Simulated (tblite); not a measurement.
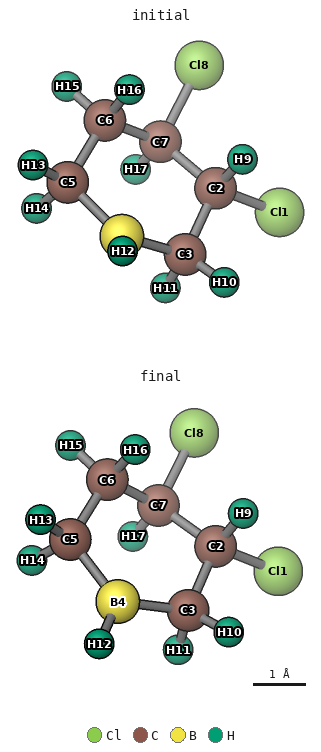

The structure of C$_{5}$H$_{9}$BCl$_{2}$ before (top) and after (bottom) a relaxation, at one scale.

A ball-and-stick model, seen at a tilt.

Computed with tblite, GFN2-xTB geometry optimisation, gas phase. 

> Describe what moved and what it gained.

The largest move after the best rigid fit is that of H12, 0.91 Å. Largest moves by element: H 0.91 Å, Cl 0.25 Å, C 0.16 Å, B 0.14 Å. Among the contacts that change: C6–H16 1.128 → 1.092 Å, C2–H9 1.125 → 1.093 Å, C6–C7 1.551 → 1.524 Å, B4–H12 1.195 → 1.170 Å. Bond angles that change, for instance: C2–C3–B4 110.1° → 115.8°, H10–C3–H11 109.7° → 104.8°, B4–C5–C6 110.1° → 114.7°. Among other motions, torsion angles change about C3–B4 by about 35°, B4–C5 by about 35°. The energy falls by 27.2 kJ/mol in 65 geometry steps. Cost: 0.86 s on 1 thread of Arm Neoverse N1, on a shared host.
